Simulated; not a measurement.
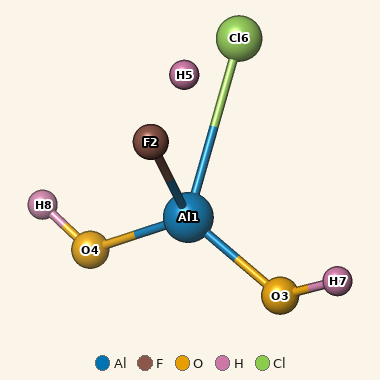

The system is the reacting system AlClFH3O2 (fragments AlFH₂O₂ + ClH where the first distance is long, AlClFH₃O₂ where the second is long); the picture shows the reference structure. 
- Coordinates scanned: (1) distance Al1–Cl6 (bond that forms); (2) distance H5–Cl6 (bond that breaks).
- Relaxed at each point: all other coordinates.
- Grid: 13 × 13 points. At 1 point there is no value.
- Points are written as (first, second).
- All energies are given in kJ/mol relative to the lowest grid point.
- Energies and slopes of some neighbouring points disagree (a jump in structure or state, or too coarse a mesh). The reference is spin-restricted, so regions where a bond is pulled apart into radicals lie too high.
- Level of theory: RKS PBE-D4/def2-SVP.

Its coordinates:

```xyz
8

Al   -0.3984   -0.0982   -0.1869
F     1.5336   -0.8826    0.1519
O    -0.6542    0.2323   -1.8309
O    -1.5804   -0.8684    0.7555
H     1.7058    0.1732    0.6921
Cl    0.9610    1.7017    1.1109
H    -0.0123    0.6616   -2.4148
H    -1.5551   -0.9196    1.7222
```

Range: distance Al1–Cl6 (bond that forms) from 2.007 to 3.807 Å; distance H5–Cl6 (bond that breaks) from 1.197 to 2.997 Å.

What will the energy surface look like?

Answer. The lowest grid point is at (2.199 Å, 1.954 Å). Some other grid points that lie below all their computed neighbours, which need not make them true minima: (2.610 Å, 1.389 Å) (10 kJ/mol higher). The highest grid point, (3.807 Å, 2.997 Å), lies 313 kJ/mol above the lowest.

```csv
"second ↓, first →",2.007,2.088,2.199,2.325,2.463,2.610,2.764,2.925,3.091,3.263,3.440,3.621,3.807
2.997,–,23,21,35,61,93,129,165,200,232,262,289,313
2.811,34,19,17,30,54,86,121,156,189,220,249,274,298
2.630,31,16,12,24,47,78,111,144,176,206,233,258,280
2.453,29,12,8,18,40,69,100,132,162,190,216,239,259
2.281,27,10,4,12,32,59,88,118,146,172,196,217,235
2.115,27,9,1,7,25,49,76,104,129,153,174,192,208
1.954,30,10,0,4,19,40,64,88,111,131,149,164,177
1.800,37,15,2,3,15,32,52,72,91,107,121,132,141
1.653,50,25,9,6,13,25,40,54,67,78,88,95,102
1.515,69,41,20,11,11,17,25,34,41,48,54,59,63
1.389,83,51,32,16,10,10,12,16,21,25,29,32,36
1.278,107,72,42,28,17,14,14,16,19,22,25,28,31
1.197,137,100,67,52,40,36,36,38,40,43,46,49,51
```

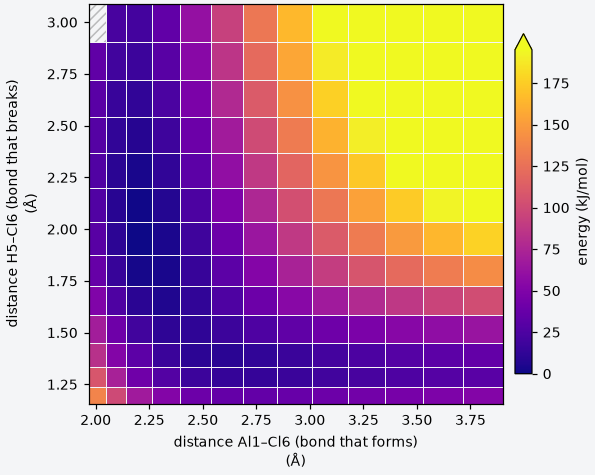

In the figure: one coloured cell a grid point, one colour for all values above the top of the scale, hatched blanks where no value was computed.

The whole map (168 points run) took 39 min on 1 thread of Arm Neoverse V2 (shared host).
